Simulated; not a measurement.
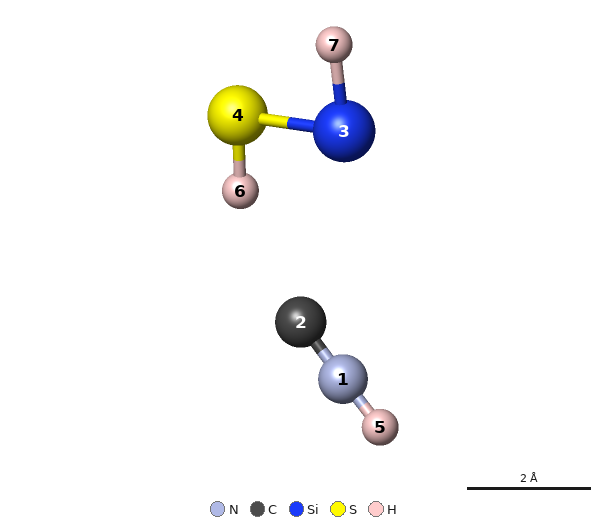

Atoms carry their numbers in the input. The geometry was computed by an optimisation with PBE0-D4/def2-TZVP. No frequency run is at hand to confirm it as a minimum.

List the bonds and their lengths.

```csv
bond,length (Å)
N1–C2,1.161
N1–H5,0.997
Si3–S4,2.108
Si3–H7,1.527
S4–H6,1.351
```

Cost: the PBE0-D4/def2-TZVP run behind this (7 atoms in its input) took 25 s on 2 threads of Arm Neoverse V1. The host was shared, so the time is rough. The program was a development build.
